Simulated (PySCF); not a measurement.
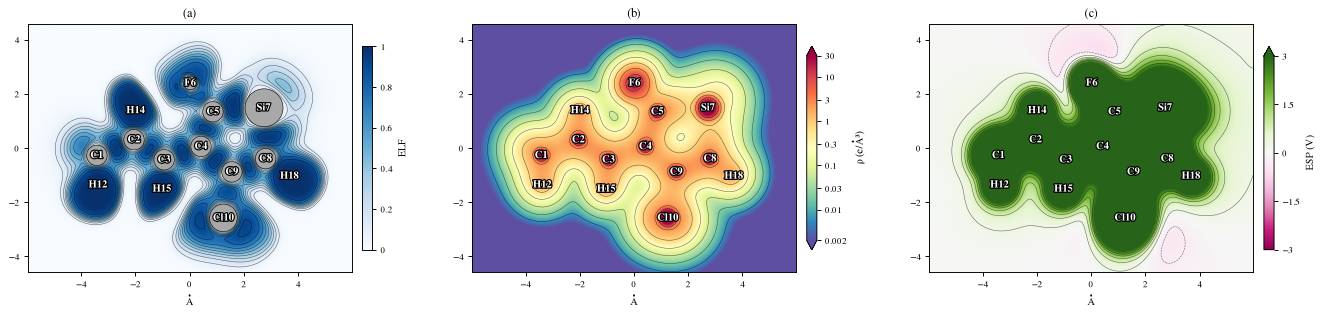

Figure 1: C$_{7}$H$_{8}$ClFSi. (a) ELF; (b) total electron density; (c) molecular electrostatic potential on the plane of atoms Si7, C8 and C9. Grey discs cover the atomic cores in the ELF map.

Geometry: GFN2-xTB.

Computed with PBE0/pcSseg-1, SCF density, gas phase, non-relativistic in PySCF 2.14.0.

```csv
atom,x (Å),y (Å),z (Å)
C,3.3613,-0.3143,-0.3630
C,1.8951,-0.5620,-0.3151
C,1.0018,0.3642,0.0383
C,-0.4334,0.1939,0.1048
C,-1.1680,-0.9159,-0.1397
F,-0.6162,-2.0930,-0.5030
Si,-3.0267,-0.6506,0.0896
C,-2.6288,1.1295,0.5361
C,-1.3076,1.3227,0.4807
Cl,-0.5947,2.8545,0.8294
H,3.8796,-1.0018,0.3061
H,3.6026,0.7066,-0.0765
H,3.7362,-0.4975,-1.3703
H,1.5877,-1.5590,-0.5932
H,1.3584,1.3507,0.3060
H,-3.7746,-0.8039,-1.1556
H,-3.5722,-1.4371,1.1929
H,-3.3093,1.9193,0.8009
```

Q: What does the map show?

A: The section cuts through C, F, Si, Cl and H sites.
C–C (1.33 Å): the density is about 2.3 e/Å³ at the midpoint; the ELF peaks at about 0.95 between the atoms (a multiple bond).
C–F (1.35 Å): ρ is about 2.2 e/Å³ halfway, with its minimum of 1.7 e/Å³ about 0.5 Å from C; the ELF peaks at about 0.85 between the atoms (a shared but strongly polarised pair).
C–Cl (1.73 Å): ρ at the midpoint is about 1.5 e/Å³; the ELF peaks at about 0.90 between the atoms; localised, covalent bonding.
C–Si (1.88 Å): ρ is about 0.93 e/Å³ halfway; the ELF peaks at about 0.95 between the atoms, as expected for a shared electron pair.
C–H (1.08 Å): the density is about 2 e/Å³ at the midpoint; the ELF climbs to about 1 towards the hydrogen, as it does in any bond to H; an ordinary covalent bond to hydrogen.
The ELF also peaks beside Cl10 and F6, away from the bonds: lone-pair regions.
Outside the dense part of the molecule the potential is most negative (−0.6 V) near F6.

Timing: the PBE0/pcSseg-1 NMR shielding run behind this (18 atoms in its input) took 2 min of wall time on one thread of Arm Neoverse N1, with a peak memory of 1.1 GiB. The host was shared with other jobs.
